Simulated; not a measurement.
# Cr(100) with 4 layers of random Cr-Zn, 2x2: scattering by chemical disorder, part 2 of 2

Wanted: resistance against the alloy's length, first Cr(100) with 4 layers of random Cr-Zn, 2x2.

unnamed code; plane-wave DFT, PBE, PAW files; ballistic transport by layer matching (Landauer), zero bias; PAW set soft_1.

So far. Step 2 (With 4 alloy layers): Over the solved energies the transmission per spin lies between 1.96 and 2.22, out of 5.20 channels of the lead on average (up to 5.47).

## 3. With 8 alloy layers

System of this step: Cr(100) with 8 layers of random Cr-Zn, 2x2. The cell holds 72 atoms: 68 Cr and 4 Zn. Its edges and angles: a = 5.768 Å, b = 5.768 Å, c = 25.955 Å, α = 90.0°, β = 90.0°, γ = 90.0°. It derives from Cr. Regions: lead, 40 atoms (40 Cr); scattering region, 32 atoms (28 Cr and 4 Zn). The structure is stacked along c, and the current runs across the ab planes.

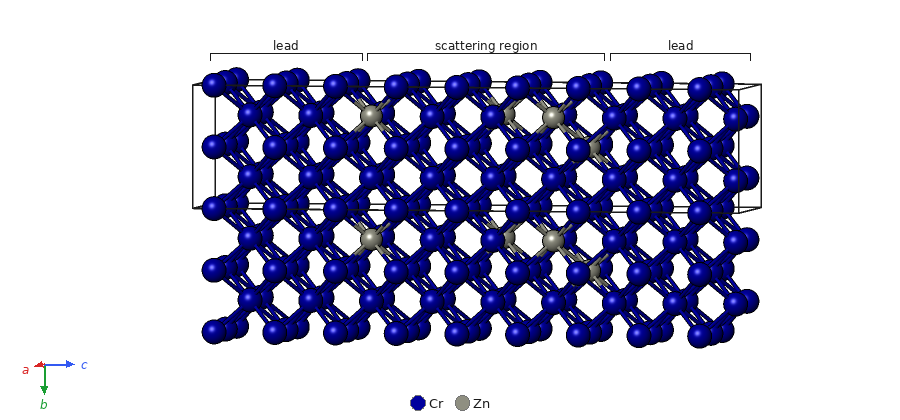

The cell of this step (chromium blue, zinc grey). 1×2×1 cells are drawn. Some periodic images of atoms are drawn too.

input.yaml

```yaml
crystal:
  lattice:
    - [5.7678, 0.0, 0.0]
    - [0.0, 5.7678, 0.0]
    - [0.0, 0.0, 25.9551]
  atoms:
    - { symbol: Cr, position: [0.0, 0.0, 0.0277777778] }
    - { symbol: Cr, position: [0.0, 0.5, 0.0277777778] }
    - { symbol: Cr, position: [0.5, 0.0, 0.0277777778] }
    - { symbol: Cr, position: [0.5, 0.5, 0.0277777778] }
    - { symbol: Cr, position: [0.25, 0.25, 0.0833333333] }
    - { symbol: Cr, position: [0.25, 0.75, 0.0833333333] }
    - { symbol: Cr, position: [0.75, 0.25, 0.0833333333] }
    - { symbol: Cr, position: [0.75, 0.75, 0.0833333333] }
    - { symbol: Cr, position: [0.0, 0.0, 0.1388888889] }
    - { symbol: Cr, position: [0.0, 0.5, 0.1388888889] }
    - { symbol: Cr, position: [0.5, 0.0, 0.1388888889] }
    - { symbol: Cr, position: [0.5, 0.5, 0.1388888889] }
    - { symbol: Cr, position: [0.25, 0.25, 0.1944444444] }
    - { symbol: Cr, position: [0.25, 0.75, 0.1944444444] }
    - { symbol: Cr, position: [0.75, 0.25, 0.1944444444] }
    - { symbol: Cr, position: [0.75, 0.75, 0.1944444444] }
    - { symbol: Cr, position: [0.0, 0.0, 0.25] }
    - { symbol: Cr, position: [0.0, 0.5, 0.25] }
    - { symbol: Cr, position: [0.5, 0.0, 0.25] }
    - { symbol: Cr, position: [0.5, 0.5, 0.25] }
    - { symbol: Cr, position: [0.25, 0.25, 0.3055555556] }
    - { symbol: Cr, position: [0.25, 0.75, 0.3055555556] }
    - { symbol: Zn, position: [0.75, 0.25, 0.3055555556] }
    - { symbol: Cr, position: [0.75, 0.75, 0.3055555556] }
    - { symbol: Cr, position: [0.0, 0.0, 0.3611111111] }
    - { symbol: Cr, position: [0.0, 0.5, 0.3611111111] }
    - { symbol: Cr, position: [0.5, 0.0, 0.3611111111] }
    - { symbol: Cr, position: [0.5, 0.5, 0.3611111111] }
    - { symbol: Cr, position: [0.25, 0.25, 0.4166666667] }
    - { symbol: Cr, position: [0.25, 0.75, 0.4166666667] }
    - { symbol: Cr, position: [0.75, 0.25, 0.4166666667] }
    - { symbol: Cr, position: [0.75, 0.75, 0.4166666667] }
    - { symbol: Cr, position: [0.0, 0.0, 0.4722222222] }
    - { symbol: Cr, position: [0.0, 0.5, 0.4722222222] }
    - { symbol: Cr, position: [0.5, 0.0, 0.4722222222] }
    - { symbol: Cr, position: [0.5, 0.5, 0.4722222222] }
    - { symbol: Zn, position: [0.25, 0.25, 0.5277777778] }
    - { symbol: Cr, position: [0.25, 0.75, 0.5277777778] }
    - { symbol: Cr, position: [0.75, 0.25, 0.5277777778] }
    - { symbol: Cr, position: [0.75, 0.75, 0.5277777778] }
    - { symbol: Cr, position: [0.0, 0.0, 0.5833333333] }
    - { symbol: Cr, position: [0.0, 0.5, 0.5833333333] }
    - { symbol: Cr, position: [0.5, 0.0, 0.5833333333] }
    - { symbol: Cr, position: [0.5, 0.5, 0.5833333333] }
    - { symbol: Cr, position: [0.25, 0.25, 0.6388888889] }
    - { symbol: Cr, position: [0.25, 0.75, 0.6388888889] }
    - { symbol: Zn, position: [0.75, 0.25, 0.6388888889] }
    - { symbol: Cr, position: [0.75, 0.75, 0.6388888889] }
    - { symbol: Cr, position: [0.0, 0.0, 0.6944444444] }
    - { symbol: Cr, position: [0.0, 0.5, 0.6944444444] }
    - { symbol: Cr, position: [0.5, 0.0, 0.6944444444] }
    - { symbol: Zn, position: [0.5, 0.5, 0.6944444444] }
    - { symbol: Cr, position: [0.25, 0.25, 0.75] }
    - { symbol: Cr, position: [0.25, 0.75, 0.75] }
    - { symbol: Cr, position: [0.75, 0.25, 0.75] }
    - { symbol: Cr, position: [0.75, 0.75, 0.75] }
    - { symbol: Cr, position: [0.0, 0.0, 0.8055555556] }
    - { symbol: Cr, position: [0.0, 0.5, 0.8055555556] }
    - { symbol: Cr, position: [0.5, 0.0, 0.8055555556] }
    - { symbol: Cr, position: [0.5, 0.5, 0.8055555556] }
    - { symbol: Cr, position: [0.25, 0.25, 0.8611111111] }
    - { symbol: Cr, position: [0.25, 0.75, 0.8611111111] }
    - { symbol: Cr, position: [0.75, 0.25, 0.8611111111] }
    - { symbol: Cr, position: [0.75, 0.75, 0.8611111111] }
    - { symbol: Cr, position: [0.0, 0.0, 0.9166666667] }
    - { symbol: Cr, position: [0.0, 0.5, 0.9166666667] }
    - { symbol: Cr, position: [0.5, 0.0, 0.9166666667] }
    - { symbol: Cr, position: [0.5, 0.5, 0.9166666667] }
    - { symbol: Cr, position: [0.25, 0.25, 0.9722222222] }
    - { symbol: Cr, position: [0.25, 0.75, 0.9722222222] }
    - { symbol: Cr, position: [0.75, 0.25, 0.9722222222] }
    - { symbol: Cr, position: [0.75, 0.75, 0.9722222222] }
kpoints:
  mp_grid: { grid: [4, 4, 1] }
hamiltonian:
  xc: pbe
  pseudopotentials: { kind: paw, paw: { folder: soft_1 } }
scf:
  occupations: { method: fermi_dirac, width: 0.1 }
output:
  transmission: { leads: [[0, 4]], kmesh: [8, 8], e_range: [-0.05, 0.05], de: 0.05 }
  write_potential: true
  write_density: true
  volumetric_format: npy
```

Command:

```bash
> dft run input.yaml --threads 4 --pin off --max-ram 15360MiB --backend cpu --events-out ev --progress --plain --runs-dir out
```

Numbers of over 12 decimals in the logs are rounded to 6 here.

Output:

```text
[...]
Crystal: 72 atoms, lattice volume = 863.462 Å³
Basis set: ecut = 420 eV, 16939 PW (Γ)
Bands: 600, of which v1, the nominal top of the filled ones, is band 500 counted from 1 (499 counted from 0)
Symmetry: 1 space group operations
[...]
k-points: 10 of 16 (time reversal used)
[...]
SCF iter   1: F=—  HF=-243075.564442 eV  |F-HF|=—  |Δ(HF+E_count)|=         —  Δρ=2.42e-1  dr2=4.22e2  ethr=3.10e-3  ⟨swp⟩=4.4  Hψ=19603  notcnv=0
[...]
SCF iter  13: F=-242958.040686 eV  HF=-242958.040686 eV  |F-HF|=9.37e-8  |Δ(HF+E_count)|=  1.46e-10  Δρ=2.05e-6  dr2=9.10e-8  ethr=1.00e-11  ⟨swp⟩=8.8  Hψ=15332  notcnv=0
SCF 1 converged in 13 iterations: F = -242958.040686 eV  dr2 = 9.10e-8
[...]
transmission: 117 of 1156 steps passed
transmission: 237 of 1156 steps passed
[...]
transmission: 1156 of 1156 steps passed
SCF converged after 13 iterations
Free energy (F): -242958.040686 eV
[...]
Internal energy: -242956.040717 eV  (E = F + TS)
E sigma→0 (E₀):  -242957.040701 eV
Entropy (-TS):   -1.999969 eV (-27.777 meV/atom)
Fermi energy:    18.285373 eV
[...]
--- Band table (eV; the first three rows and the last of 10) ---
  k-point 0: bands = [... 496 lower, 18.2455, 18.2694, 18.2944, 18.3132, 18.3340, 18.3557, 18.3655, 18.3828, ... 96 higher]
  k-point 1: bands = [... 496 lower, 18.2070, 18.2247, 18.2519, 18.2678, 18.2862, 18.2978, 18.3158, 18.3401, ... 96 higher]
  k-point 2: bands = [... 496 lower, 18.1989, 18.2347, 18.2844, 18.3057, 18.3469, 18.4368, 18.4962, 18.5392, ... 96 higher]
  k-point 9: bands = [... 496 lower, 17.8769, 18.0815, 18.2158, 18.2460, 18.2854, 18.3551, 18.3805, 18.4253, ... 96 higher]
--- Transmission ---
  basis      : 293 plane waves across, 34 finite elements along
  points     : 34, standing for a mesh of 8 x 8
[...]
channels       : 5.468750e0 a spin
[...]
slowest decay  : 0.0208 /Å at (0.5000, 0.3750)
  junction   : crystal 0 to crystal 0, 0.70 to 25.21 Å
    transmission   : 1.715901e0 a spin
[...]
```

Elapsed: 19 min, on 4 threads of Arm Neoverse V1, shared host; peak memory 9.1 GiB.

This step gave:

* free energy: -242958.0407 eV
* energy at zero smearing: -242957.0407 eV
* Fermi energy: 18.29 eV
* transmission per spin nearest the Fermi level: 1.716
* step of the lead's potential: 11.6 meV

Per spin. Transmission, zone mean against energy, zero at the Fermi level:

```tsv
energy (eV)	transmission, zone mean
-0.0500	1.63
0.0000	1.72
0.0500	1.64
```

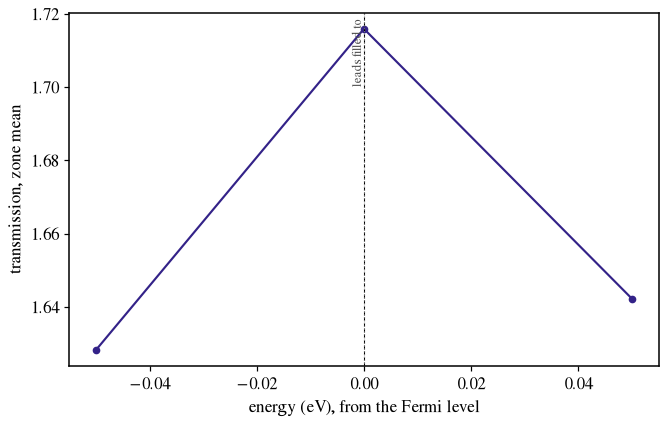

Transmission, zone mean against energy.

Over the solved energies the transmission per spin lies between 1.63 and 1.72, out of 5.22 channels of the lead on average (up to 5.47).

## 4. With 12 alloy layers

System of this step: Cr(100) with 12 layers of random Cr-Zn, 2x2. The cell holds 88 atoms: 82 Cr and 6 Zn. Cell: a = 5.768 Å, b = 5.768 Å, c = 31.723 Å, α = 90.0°, β = 90.0°, γ = 90.0°. It derives from Cr. Regions: lead, 40 atoms (40 Cr); scattering region, 48 atoms (42 Cr and 6 Zn). The structure is stacked along c, and the current runs across the ab planes.

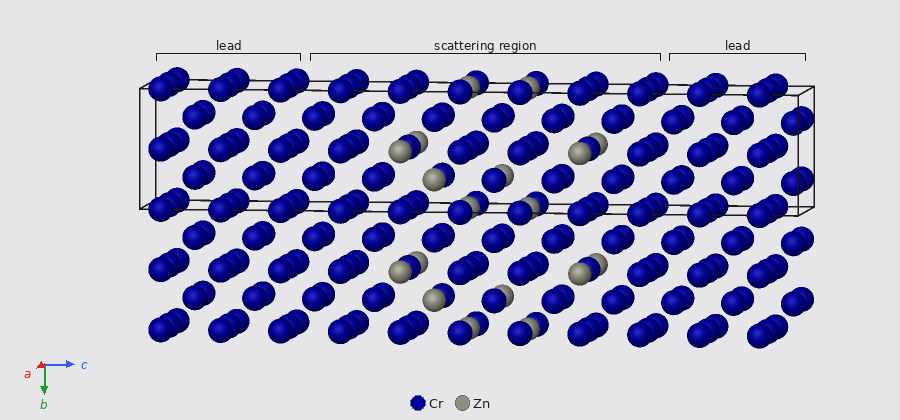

The cell of this step (chromium blue, zinc grey). 1×2×1 cells are drawn. Some periodic images of atoms are drawn too.

input.yaml

```yaml
crystal:
  lattice:
    - [5.7678, 0.0, 0.0]
    - [0.0, 5.7678, 0.0]
    - [0.0, 0.0, 31.7229]
  atoms:
    - { symbol: Cr, position: [0.0, 0.0, 0.0227272727] }
    - { symbol: Cr, position: [0.0, 0.5, 0.0227272727] }
    - { symbol: Cr, position: [0.5, 0.0, 0.0227272727] }
    - { symbol: Cr, position: [0.5, 0.5, 0.0227272727] }
    - { symbol: Cr, position: [0.25, 0.25, 0.0681818182] }
    - { symbol: Cr, position: [0.25, 0.75, 0.0681818182] }
    - { symbol: Cr, position: [0.75, 0.25, 0.0681818182] }
    - { symbol: Cr, position: [0.75, 0.75, 0.0681818182] }
    - { symbol: Cr, position: [0.0, 0.0, 0.1136363636] }
    - { symbol: Cr, position: [0.0, 0.5, 0.1136363636] }
    - { symbol: Cr, position: [0.5, 0.0, 0.1136363636] }
    - { symbol: Cr, position: [0.5, 0.5, 0.1136363636] }
    - { symbol: Cr, position: [0.25, 0.25, 0.1590909091] }
    - { symbol: Cr, position: [0.25, 0.75, 0.1590909091] }
    - { symbol: Cr, position: [0.75, 0.25, 0.1590909091] }
    - { symbol: Cr, position: [0.75, 0.75, 0.1590909091] }
    - { symbol: Cr, position: [0.0, 0.0, 0.2045454545] }
    - { symbol: Cr, position: [0.0, 0.5, 0.2045454545] }
    - { symbol: Cr, position: [0.5, 0.0, 0.2045454545] }
    - { symbol: Cr, position: [0.5, 0.5, 0.2045454545] }
    - { symbol: Cr, position: [0.25, 0.25, 0.25] }
    - { symbol: Cr, position: [0.25, 0.75, 0.25] }
    - { symbol: Cr, position: [0.75, 0.25, 0.25] }
    - { symbol: Cr, position: [0.75, 0.75, 0.25] }
    - { symbol: Cr, position: [0.0, 0.0, 0.2954545455] }
    - { symbol: Cr, position: [0.0, 0.5, 0.2954545455] }
    - { symbol: Cr, position: [0.5, 0.0, 0.2954545455] }
    - { symbol: Cr, position: [0.5, 0.5, 0.2954545455] }
    - { symbol: Cr, position: [0.25, 0.25, 0.3409090909] }
    - { symbol: Cr, position: [0.25, 0.75, 0.3409090909] }
    - { symbol: Cr, position: [0.75, 0.25, 0.3409090909] }
    - { symbol: Cr, position: [0.75, 0.75, 0.3409090909] }
    - { symbol: Cr, position: [0.0, 0.0, 0.3863636364] }
    - { symbol: Zn, position: [0.0, 0.5, 0.3863636364] }
    - { symbol: Cr, position: [0.5, 0.0, 0.3863636364] }
    - { symbol: Cr, position: [0.5, 0.5, 0.3863636364] }
    - { symbol: Cr, position: [0.25, 0.25, 0.4318181818] }
    - { symbol: Cr, position: [0.25, 0.75, 0.4318181818] }
    - { symbol: Cr, position: [0.75, 0.25, 0.4318181818] }
    - { symbol: Zn, position: [0.75, 0.75, 0.4318181818] }
    - { symbol: Cr, position: [0.0, 0.0, 0.4772727273] }
    - { symbol: Cr, position: [0.0, 0.5, 0.4772727273] }
    - { symbol: Zn, position: [0.5, 0.0, 0.4772727273] }
    - { symbol: Cr, position: [0.5, 0.5, 0.4772727273] }
    - { symbol: Cr, position: [0.25, 0.25, 0.5227272727] }
    - { symbol: Zn, position: [0.25, 0.75, 0.5227272727] }
    - { symbol: Cr, position: [0.75, 0.25, 0.5227272727] }
    - { symbol: Cr, position: [0.75, 0.75, 0.5227272727] }
    - { symbol: Cr, position: [0.0, 0.0, 0.5681818182] }
    - { symbol: Cr, position: [0.0, 0.5, 0.5681818182] }
    - { symbol: Zn, position: [0.5, 0.0, 0.5681818182] }
    - { symbol: Cr, position: [0.5, 0.5, 0.5681818182] }
    - { symbol: Cr, position: [0.25, 0.25, 0.6136363636] }
    - { symbol: Cr, position: [0.25, 0.75, 0.6136363636] }
    - { symbol: Cr, position: [0.75, 0.25, 0.6136363636] }
    - { symbol: Cr, position: [0.75, 0.75, 0.6136363636] }
    - { symbol: Cr, position: [0.0, 0.0, 0.6590909091] }
    - { symbol: Zn, position: [0.0, 0.5, 0.6590909091] }
    - { symbol: Cr, position: [0.5, 0.0, 0.6590909091] }
    - { symbol: Cr, position: [0.5, 0.5, 0.6590909091] }
    - { symbol: Cr, position: [0.25, 0.25, 0.7045454545] }
    - { symbol: Cr, position: [0.25, 0.75, 0.7045454545] }
    - { symbol: Cr, position: [0.75, 0.25, 0.7045454545] }
    - { symbol: Cr, position: [0.75, 0.75, 0.7045454545] }
    - { symbol: Cr, position: [0.0, 0.0, 0.75] }
    - { symbol: Cr, position: [0.0, 0.5, 0.75] }
    - { symbol: Cr, position: [0.5, 0.0, 0.75] }
    - { symbol: Cr, position: [0.5, 0.5, 0.75] }
    - { symbol: Cr, position: [0.25, 0.25, 0.7954545455] }
    - { symbol: Cr, position: [0.25, 0.75, 0.7954545455] }
    - { symbol: Cr, position: [0.75, 0.25, 0.7954545455] }
    - { symbol: Cr, position: [0.75, 0.75, 0.7954545455] }
    - { symbol: Cr, position: [0.0, 0.0, 0.8409090909] }
    - { symbol: Cr, position: [0.0, 0.5, 0.8409090909] }
    - { symbol: Cr, position: [0.5, 0.0, 0.8409090909] }
    - { symbol: Cr, position: [0.5, 0.5, 0.8409090909] }
    - { symbol: Cr, position: [0.25, 0.25, 0.8863636364] }
    - { symbol: Cr, position: [0.25, 0.75, 0.8863636364] }
    - { symbol: Cr, position: [0.75, 0.25, 0.8863636364] }
    - { symbol: Cr, position: [0.75, 0.75, 0.8863636364] }
    - { symbol: Cr, position: [0.0, 0.0, 0.9318181818] }
    - { symbol: Cr, position: [0.0, 0.5, 0.9318181818] }
    - { symbol: Cr, position: [0.5, 0.0, 0.9318181818] }
    - { symbol: Cr, position: [0.5, 0.5, 0.9318181818] }
    - { symbol: Cr, position: [0.25, 0.25, 0.9772727273] }
    - { symbol: Cr, position: [0.25, 0.75, 0.9772727273] }
    - { symbol: Cr, position: [0.75, 0.25, 0.9772727273] }
    - { symbol: Cr, position: [0.75, 0.75, 0.9772727273] }
kpoints:
  mp_grid: { grid: [4, 4, 1] }
hamiltonian:
  xc: pbe
  pseudopotentials: { kind: paw, paw: { folder: soft_1 } }
scf:
  occupations: { method: fermi_dirac, width: 0.1 }
output:
  transmission: { leads: [[0, 4]], kmesh: [8, 8], e_range: [-0.05, 0.05], de: 0.05 }
  write_potential: true
  write_density: true
  volumetric_format: npy
```

Output:

```text
[...]
Crystal: 88 atoms, lattice volume = 1055.342 Å³
Basis set: ecut = 420 eV, 20751 PW (Γ)
Bands: 732, of which v1, the nominal top of the filled ones, is band 610 counted from 1 (609 counted from 0)
Symmetry: 1 space group operations
[...]
k-points: 10 of 16 (time reversal used)
[...]
SCF iter   1: F=—  HF=-297024.793828 eV  |F-HF|=—  |Δ(HF+E_count)|=         —  Δρ=2.41e-1  dr2=5.14e2  ethr=3.10e-3  ⟨swp⟩=4.7  Hψ=24094  notcnv=0
[...]
SCF iter  14: F=-296883.024825 eV  HF=-296883.024825 eV  |F-HF|=7.99e-8  |Δ(HF+E_count)|=   1.21e-7  Δρ=2.46e-6  dr2=8.05e-8  ethr=8.20e-12  ⟨swp⟩=6.7  Hψ=21394  notcnv=0
SCF 1 converged in 14 iterations: F = -296883.024825 eV  dr2 = 8.05e-8
[...]
transmission: 156 of 1496 steps passed
transmission: 306 of 1496 steps passed
[...]
transmission: 1496 of 1496 steps passed
SCF converged after 14 iterations
Free energy (F): -296883.024825 eV
[...]
Internal energy: -296880.655484 eV  (E = F + TS)
E sigma→0 (E₀):  -296881.840154 eV
Entropy (-TS):   -2.369341 eV (-26.924 meV/atom)
Fermi energy:    18.249695 eV
[...]
--- Band table (eV; the first three rows and the last of 10) ---
  k-point 0: bands = [... 606 lower, 18.1610, 18.1942, 18.2379, 18.2826, 18.3007, 18.3453, 18.3636, 18.3778, ... 118 higher]
  k-point 1: bands = [... 606 lower, 18.1862, 18.2071, 18.2425, 18.2504, 18.2605, 18.2677, 18.2815, 18.2926, ... 118 higher]
  k-point 2: bands = [... 606 lower, 18.2177, 18.2297, 18.2589, 18.2721, 18.3465, 18.3774, 18.4010, 18.4921, ... 118 higher]
  k-point 9: bands = [... 606 lower, 17.9439, 18.0098, 18.1140, 18.2416, 18.2457, 18.3182, 18.3757, 18.4315, ... 118 higher]
--- Transmission ---
  basis      : 293 plane waves across, 44 finite elements along
  points     : 34, standing for a mesh of 8 x 8
[...]
channels       : 5.468750e0 a spin
[...]
slowest decay  : 0.0264 /Å at (0.5000, 0.3750)
  junction   : crystal 0 to crystal 0, 0.74 to 31.02 Å
    transmission   : 1.698902e0 a spin
[...]
```

Run time: 29 min. Hardware: 4 threads; peak memory 6.8 GiB; 1.7 h of CPU time.

Numbers from this step:

| Property | Result |
| --- | --- |
| free energy | -296883.0248 eV |
| energy at zero smearing | -296881.8402 eV |
| Fermi energy | 18.25 eV |
| transmission per spin nearest the Fermi level | 1.699 |
| step of the lead's potential | 1.9 meV |

Per spin. The transmission, zone mean by energy, zero at the Fermi level:

```tsv
energy (eV)	transmission, zone mean
-0.0500	1.61
0.0000	1.70
0.0500	1.60
```

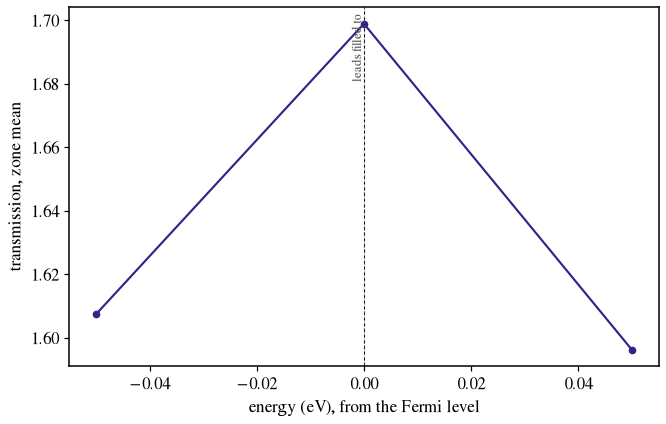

Transmission, zone mean, plotted against energy.

Over the solved energies the transmission per spin lies between 1.60 and 1.70, out of 5.20 channels of the lead on average (up to 5.47).

## 5. Resistance against length

This step: plane-wave DFT, PBE, PAW files; ballistic transport by layer matching (Landauer), zero bias; residual resistivity from the slope of the area resistance, atoms on the host's lattice; PAW set soft_1.

Numbers from this step:

```yaml
resistivity: 50.59 µΩ cm
intercept: 1.010 fΩ m²
scatter_about_the_fit: 0.1183 fΩ m²
```

Resistance, by row:

```tsv
run	length (Å)	T	channels N	RA (fΩ m²)
n4	5.768	2.101	5.198	1.218
n8	11.54	1.662	5.219	1.76
n12	17.3	1.634	5.198	1.801
```

Table of area resistance by length of the alloy:

```tsv
length of the alloy (Å)	area resistance (fΩ m²)
5.77	1.22
11.54	1.76
17.30	1.80
```

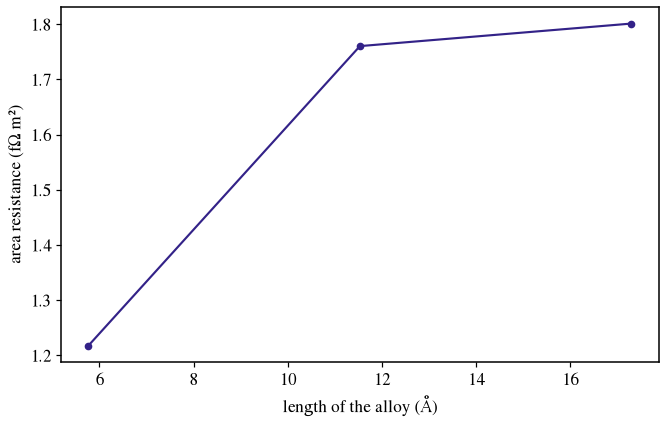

Area resistance against length of the alloy.

The area resistance goes from 1.2 to 1.8 fΩ m² between 5.8 and 17.3 Å, a slope of 51 µΩ cm.

By hand from the end points: (1.801 − 1.218) fΩ m² / (17.30 − 5.77) Å = 51 µΩ cm, since 1 fΩ m² per Å is 1000 µΩ cm.

## 6. Summary of results

| Property | Result |
| --- | --- |
| resistivity from the slope | 50.6 µΩ cm |
| area resistance over 5.77 Å | 1.22 fΩ m² |
| area resistance over 11.5 Å | 1.76 fΩ m² |
| area resistance over 17.3 Å | 1.80 fΩ m² |

In words: The slope gives 51 µΩ cm. The points scatter by 0.12 fΩ m² about the line, with one random draw a length in a 2x2 cell, so the slope is a rough value. Read with a model of isotropic scattering on a spherical Fermi surface and the lead's 1.2×10¹⁵ S/m², this slope means a mean free path near 13 Å; over these lengths the model's slope is within 3 % of its bulk resistivity. The draw over the shortest length came out nearly ordered, with 32 symmetry operations, so that point is a poor sample of a random alloy. The atoms sit on the host's lattice, so scattering by size misfit is left out. The runs have no spin polarisation, although Cr can order magnetically, which would change the channels.

[Logs are printed without paths, hosts, clocks, repeated set-up lines and the standing remarks that a program may print on its own settings, such as how far it seeks lower states.]

[Hosts, paths, dates, database ids (printed as entryN), source tags and the programs' standing remarks are cut or masked in the printed files.]
